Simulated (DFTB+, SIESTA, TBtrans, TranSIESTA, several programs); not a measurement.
# C chain with one bond drawn out by 0.8 Å: electron transport, part 4 of 4

Which level of theory is enough for the transmission of C chain with one bond drawn out by 0.8 Å? The current runs along the third cell vector; the first and last atoms are layers of the leads.

SIESTA 5.4.2, TranSIESTA 5.4.2, TBtrans 5.4.2, DFTB+ 25.1 with libNEGF and DFTB+ 25.1; PBE, numerical atomic orbitals (DZP), PseudoDojo norm-conserving files converted to PSML; other levels are named step by step (the session's first sound run).

So far, transmission at the Fermi level: step 4 (T(E) at 0 V, case PBE, DZP) 0.494; step 6 (case basis SZP) 0.457; step 8 (DFTB+, DFTB with the mio-1-1 Slater-Koster , case DFTB, mio) 0.204; step 9 (DFTB+, DFTB with the cp2k-nonscc Slater-Kos, case DFTB without …) 0.181; step 11 (DFTB+, GFN1-xTB Hamiltonian of the periodic, case GFN1-xTB) 0.238.

## (13) Transmission at zero bias, case GFN2-xTB

Level of this step: GFN2-xTB Hamiltonian of the periodic cell between leads' self-energies (DFTB+).

The input, run.py:

```python
import json, re
import numpy as np
from numpy.linalg import inv, eigh, eigvalsh

Ha = 27.211386
n_lead, slices = 6, [0, 6, 10]      # atoms of a principal layer; first atom of each slice of the device
order = list(range(16))      # atoms of the device by height
energies = np.arange(-2.0125, 2.0125 + 1e-9, 0.025)
eta, temperature, mesh, align = 0.0001, 300, (1, 1), True


def read(path):
    """Blocks (atom, neighbour, cell, matrix) of hamreal1.dat or overreal.dat."""
    words = re.sub(r'#.*', '', open(path).read()).split()
    n = int(words[0])
    norb = [int(w) for w in words[3:1 + 3 * n:3]]
    blocks, i = [], 1 + 3 * n
    while i < len(words):
        a, b, cell = int(words[i]) - 1, int(words[i + 2]) - 1, [int(w) for w in words[i + 3:i + 6]]
        m = np.array(words[i + 6:i + 6 + norb[a] * norb[b]], float).reshape(norb[a], norb[b])
        blocks.append((a, b, cell, m))
        i += 6 + m.size
    return np.r_[0, np.cumsum(norb)], blocks


def matrix(data, k, R):
    """The block between cell 0 and cell R along the current, at wave vector k across it."""
    at, blocks = data
    M = np.zeros((at[-1], at[-1]), complex)
    for a, b, c, m in blocks:
        phase = np.exp(2j * np.pi * (k[0] * c[0] + k[1] * c[1]))
        if c[2] == R:
            M[at[a]:at[a + 1], at[b]:at[b + 1]] += m * phase
        if c[2] == -R and a != b:      # a pair of unlike atoms is listed once
            M[at[b]:at[b + 1], at[a]:at[a + 1]] += m.T * phase.conjugate()
    return M


def fermi_level(folder):
    return float(re.search(r'Fermi level:.*H +(\S+) eV', open(folder + '/detailed.out').read())[1])


def surface(a0, a1):
    es, e, a, b = a0.copy(), a0.copy(), a1[0].copy(), a1[1].copy()
    for _ in range(200):
        g = inv(e)
        ag, bg = a @ g, b @ g
        es, e = es - ag @ b, e - ag @ b - bg @ a
        a, b = -ag @ a, -bg @ b
        if abs(a).max() < 1e-11:
            break
    return inv(es)


files = {f: [read(f'{f}/{x}') for x in ('hamreal1.dat', 'overreal.dat')] for f in ('lead', 'device')}
fermi = fermi_level('device')
at = files['device'][0][0]
cut = [np.concatenate([np.arange(at[a], at[a + 1]) for a in order[i:j]]) for i, j in zip(slices, slices[1:] + [len(order)])]
points = [(i, j) for i in range(mesh[0]) for j in range(mesh[1]) if (i, j) <= (-i % mesh[0], -j % mesh[1])]
weights = [(1 if (i, j) == (-i % mesh[0], -j % mesh[1]) else 2) / (mesh[0] * mesh[1]) for i, j in points]
T, N, top, tail, dropped = np.zeros(len(energies)), np.zeros(len(energies)), np.zeros((3, len(energies))), 0.0, 0.0
for (i, j), w in zip(points, weights):
    k = (i / mesh[0], j / mesh[1])
    H, S = Ha * matrix(files['device'][0], k, 0), matrix(files['device'][1], k, 0)
    (H0, H1, H2), (S0, S1) = [Ha * matrix(files['lead'][0], k, R) for R in range(3)], [matrix(files['lead'][1], k, R) for R in range(2)]
    n = len(H0)
    shift = np.mean(np.diag(H)[:n] - np.diag(H0)).real if align else fermi - fermi_level('lead')
    H0, H1, zero = H0 + shift * S0, H1 + shift * S1, fermi_level('lead') + shift
    tail = max(tail, abs(H2).max())
    dropped = max([dropped] + [abs(H[np.ix_(a, b)]).max() for a, b in zip(cut, cut[2:])])
    for m, e in enumerate(energies):
        z = zero + e + 1j * eta
        a0, up, down = z * S0 - H0, z * S1 - H1, z * S1.conj().T - H1.conj().T
        sl, sr = down @ surface(a0, (down, up)) @ up, up @ surface(a0, (up, down)) @ down
        gl, gr = 1j * (sl - sl.conj().T), 1j * (sr - sr.conj().T)
        A = (zero + e) * S - H
        g = g1 = inv(A[np.ix_(cut[0], cut[0])] - sl)
        for a, b in zip(cut, cut[1:]):
            v = A[np.ix_(a, b)]
            g = inv(A[np.ix_(b, b)] - v.conj().T @ g @ v - (sr if b is cut[-1] else 0))
            g1 = -g1 @ v @ g
        x, u = eigh(gl)
        root = u * np.sqrt(x.clip(0))
        t = eigvalsh(root.conj().T @ g1 @ gr @ g1.conj().T @ root)[::-1].clip(0)
        bulk = inv(a0 - sl - sr)
        T[m] += w * t.sum()
        N[m] += w * np.trace(gl @ bulk @ gr @ bulk.conj().T).real
        top[:, m] += w * t[:3]

print(f'orbitals: device {at[-1]}, principal layer {n}; slices {len(cut)}; k points {len(points)}')
print(f'Fermi level of the device cell {fermi:.4f} eV; shift of the lead {shift:.4f} eV; zero of energy (Fermi level of the lead) {zero:.4f} eV')
print(f'largest element left out: past the next layer of the lead {tail:.1e} eV, between slices {dropped:.1e} eV')
print('  E-E_F (eV)   T (one spin)   channels   three largest eigenchannels')
for row in zip(energies, T, N, *top):
    print('%10.3f  %12.4e  %9.4f  %10.3e %10.3e %10.3e' % row)
kT = 8.617333e-5 * temperature
fine = np.linspace(energies[0], energies[-1], 6001)
y = np.exp(np.interp(fine, energies, np.log(T + 1e-30)))
f = 1 / (1 + np.exp(np.clip(fine / kT, -200, 200)))
G = np.trapezoid(y * f * (1 - f) / kT, fine)
seebeck = -np.trapezoid(y * f * (1 - f) / kT * fine, fine) / (G * temperature) * 1e6
print(f'conductance at {temperature} K: {G:.5g} G0 a cell; thermopower {seebeck:.4g} uV/K')
json.dump(dict(E=energies.tolist(), T=T.tolist(), N=N.tolist(), top=top.tolist(), G=G, seebeck=seebeck, tail=tail, dropped=dropped,
               shift=shift, orbitals=int(at[-1]), lead=n), open('result.json', 'w'))
```

The input, device/dftb_in.hsd:

```
Geometry = GenFormat {
  <<< "geo.gen"
}
Hamiltonian = xTB {
  Method = "GFN2-xTB"
  SccTolerance = 1e-06
  MaxSccIterations = 300
  Mixer = Broyden {
    MixingParameter = 0.1
  }
  Filling = Fermi {
    Temperature [K] = 300
  }
  KPointsAndWeights = SupercellFolding {
    1 0 0
    0 1 0
    0 0 2
    0.0 0.0 0.0
  }
  ReadInitialCharges = Yes
}
Options {
  ReadChargesAsText = Yes
  WriteRealHS = Yes
}
ParserOptions {
  ParserVersion = 14
}
```

On the command line:

```bash
$ (cd lead && OMP_NUM_THREADS=1 dftb+ > dump.out)
$ (cd device && OMP_NUM_THREADS=1 dftb+ > dump.out)
$ OMP_NUM_THREADS=1 python run.py
```

The log of the run:

```text
orbitals: device 64, principal layer 24; slices 3; k points 1
Fermi level of the device cell -9.3644 eV; shift of the lead 0.3323 eV; zero of energy (Fermi level of the lead) -9.3775 eV
largest element left out: past the next layer of the lead 0.0e+00 eV, between slices 1.0e-07 eV
  E-E_F (eV)   T (one spin)   channels   three largest eigenchannels
    -2.013    1.7746e-01     1.9994   8.873e-02  8.873e-02  8.186e-18
    -1.988    1.7869e-01     1.9994   8.935e-02  8.935e-02  2.324e-17
    -1.963    1.7991e-01     1.9994   8.995e-02  8.995e-02  1.482e-17
    -1.938    1.8110e-01     1.9994   9.055e-02  9.055e-02  7.958e-18
    -1.913    1.8227e-01     1.9995   9.114e-02  9.114e-02  1.229e-17
[... further lines left out ...]
     1.912    2.3416e-01     1.9997   1.171e-01  1.171e-01  6.674e-18
     1.937    2.3383e-01     1.9997   1.169e-01  1.169e-01  3.253e-17
     1.962    2.3349e-01     1.9997   1.167e-01  1.167e-01  3.400e-17
     1.987    2.3314e-01     1.9997   1.166e-01  1.166e-01  4.350e-18
     2.012    2.3278e-01     1.9997   1.164e-01  1.164e-01  2.613e-17
conductance at 300 K: 0.23032 G0 a cell; thermopower -0.3485 uV/K
```

One spin. The transmission by energy, zero at the Fermi level:

```
energy (eV)  transmission
    -1.9875         0.179
    -1.7625         0.189
    -1.5125         0.199
    -1.2625         0.207
    -1.0125         0.214
    -0.7625         0.219
    -0.5125         0.224
    -0.2625         0.227
    -0.0125         0.230
     0.2375         0.233
     0.5125         0.235
     0.7375         0.237
     0.9875         0.238
     1.2125         0.239
     1.2375         0.239
     1.4875         0.238
     1.7375         0.236
     1.9875         0.233
```

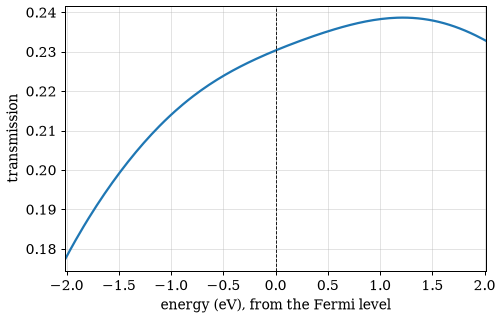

Transmission, plotted against energy.

The conductance is 0.230 G0, 0.47 times that of the case PBE, DZP. The largest eigenchannels at the Fermi level pass 0.12 and 0.12. By hand: Mott's formula S = −(π²k²T/3e) d ln T/dE has the factor 7.33 µV/K × eV at 300 K; T(−0.05 eV) = 0.2298 and T(+0.05 eV) = 0.2309 give a slope of 0.0475 per eV and S ≈ -0.348 µV/K, against -0.348 from the full integral.

## (14) Levels compared

This step: transmission of one junction over levels of basis, functional and code, with cost (several programs post-processed).

The levels are set side by side. They share one geometry, unless a row names other leads, so they differ by the settings that each row names.

Times from shared hosts. Ladder, by row:

```
                       level  program  T at E_F, sum over listed spins  conductance (G0)  r.m.s. of T(E) from the first row  core-minutes, all zero-bias steps
                    PBE, DZP  TBtrans                            0.494             0.494                                  0                               1.62
                   basis SZP  TBtrans                            0.457             0.457                            0.04251                               1.32
                   DFTB, mio    DFTB+                           0.2044            0.2044                              0.292                                  –
DFTB without charge response    DFTB+                           0.1806            0.1806                             0.3124                                  –
                    GFN1-xTB    DFTB+                           0.2384            0.2383                             0.2592                                  –
                    GFN2-xTB    DFTB+                           0.2303            0.2303                             0.2632                                  –
```

1e-10 stands for smaller values and for energies where a level's lead has no channel. The transmission by energy, zero at the Fermi level:

```
energy (eV)  PBE, DZP  basis SZP  DFTB, mio  DFTB without charge response  GFN1-xTB  GFN2-xTB
     -2.000     0.354      0.310      0.172                         0.171     0.196     0.178
     -1.500     0.397      0.356      0.189                         0.177     0.214     0.199
     -1.000     0.435      0.397      0.201                         0.180     0.227     0.214
     -0.500     0.467      0.430      0.206                         0.181     0.235     0.224
      0.000     0.494      0.457      0.204                         0.181     0.238     0.230
      0.500     0.517      0.477      0.200                         0.178     0.238     0.235
      1.000     0.536      0.492      0.196                         0.175     0.236     0.238
      1.500     0.552      0.502      0.193                         0.171     0.231     0.238
      2.000     0.566      0.509      0.190                         0.165     0.225     0.233
```

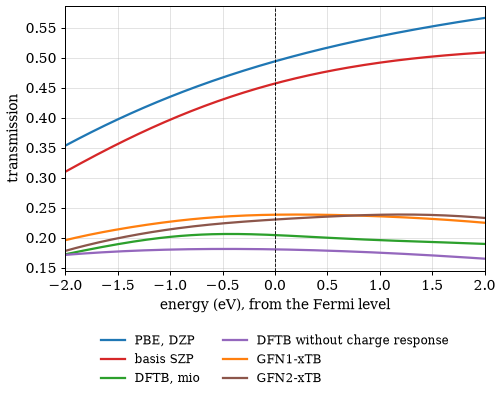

Transmission against energy.

## (15) Outcome

```
conductance, PBE, DZP                     : 0.494 G₀
conductance, basis SZP                    : 0.457 G₀
conductance, DFTB, mio                    : 0.204 G₀
conductance, DFTB without charge response : 0.181 G₀
conductance, GFN1-xTB                     : 0.238 G₀
conductance, GFN2-xTB                     : 0.230 G₀
```

**Reading.** GFN2-xTB (0.33 eV) needed a shift of over 0.3 eV to line the lead's levels up with the cell's. The conductance is 0.494 G0 by PBE, DZP and spans 0.181 (DFTB without charge response) to 0.494 G0 (PBE, DZP) over the 6 levels of the ladder counted here; side tests aren't counted. So the choice decides the result. In the case PBE, DZP the junction passes 25 % of what the lead's channels allow. On shared hosts, costs within about 30 % count as alike and the number of cycles enters too; among the ladder's rungs the cheapest within 10 % of the conductance by PBE, DZP is basis SZP or PBE, DZP, a match at the Fermi level that need not hold over the whole curve. The geometry stands as built, unrelaxed. The leads are evenly spaced chains of single atoms, an idealisation: real ones can dimerise or buckle, and some carry moments. The tight-binding rungs are rough beside density functional theory. Of the session's 19 records, 6 are not shown: repeated electrode runs and relaxations, cycles of the same form as earlier ones, some side tests of settings, or summaries that rest on unsound runs.

[Logs are printed without paths, hosts, clocks, repeated set-up lines and the standing remarks that a program may print on its own settings, such as how far it seeks lower states.]

[Hosts, paths, dates, database ids (printed as entryN), source tags and the programs' standing remarks are cut or masked in the printed files.]

[The hand estimate by Mott's formula is printed only where it lies within 25 % of the full integral.]
